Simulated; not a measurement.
# AlGaN₂: infrared lines

AlGaN₂ in the trigonal space group P3m1, with a = 3.148 Å and c = 30.526 Å. Zone-centre modes computed with PBEsol by linear response (a plane-wave cutoff of 420 eV and 9 × 9 × 1 k-points), at the computed lattice constants. Each line is drawn with a width of 10 cm⁻¹, chosen for the plot; the lines are those of transverse modes, and the longitudinal ones of polar modes lie higher.

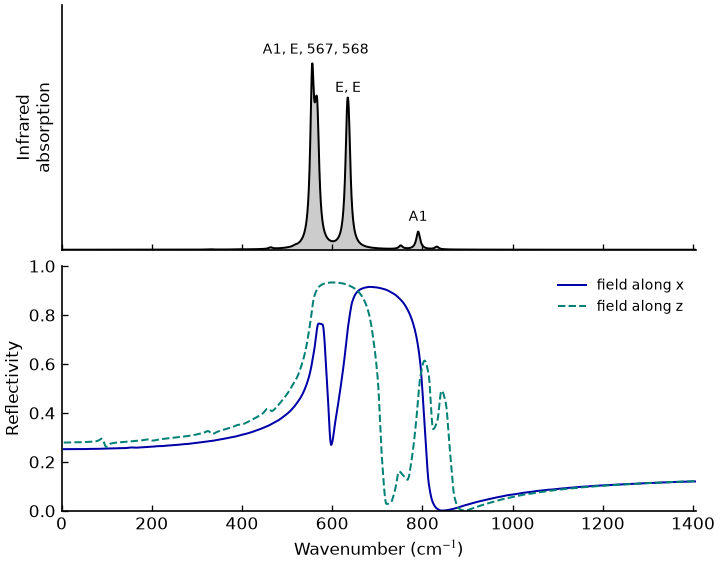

## Exercises

1. At which wavenumber is the strongest infrared line?
2. How many lines does the infrared spectrum show, counting those above 3 % of the strongest?

## Answers

1. 555.6 cm⁻¹.
2. Seven, although there are 69 optical modes at the zone centre.

With the field along x more than 80 % of the light is reflected from about 640 to 770 cm⁻¹: the reststrahlen band. The reflectivity treats each mode as an oscillator whose damping is assumed to be 2 % of its frequency.

The structure was drawn up for calculations; no measured crystal of this kind stands behind it.

The run (DFPT phonons, PBEsol, AlGaN2, 24 atoms, k-mesh 9×9×1, cutoff 420 eV) took 14 min on 8 threads of Arm Neoverse V2, shared host.
